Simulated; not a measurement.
# Work function of Se/Fe(110)

A slab of Se/Fe(110) between vacuum on both sides (PBE, 7 × 7 k-points in the plane). The curve is the electrostatic potential energy of an electron, averaged over planes parallel to the surface; zero is the Fermi level.

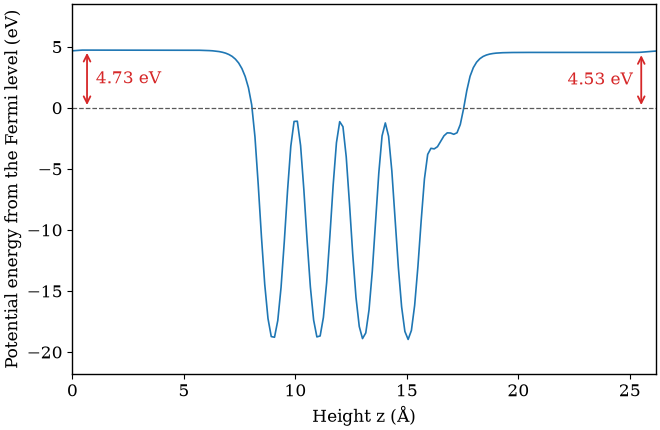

Away from the slab the potential is flat, and its height above the Fermi level is the work function: 4.53 eV on the upper face and 4.73 eV on the lower one. The difference of 0.20 eV is the step that the slab's dipole makes between its two sides. There is one Se atom to 11.6 Å² of surface. Se sits on the upper face alone. The lower face is bare. Near the atoms the curve depends on how their cores are smoothed; only its flat parts count here. With so few layers the work function can still change by about a tenth of an eV as the slab grows.

Unless a measurement is named, the values are calculated.

The run (SCF, PBE, spin-polarised, Fe8Se, 18 atoms, k-mesh 7×7×1, cutoff 420 eV) took 4.5 min on 4 threads of Arm Neoverse V2, shared host.
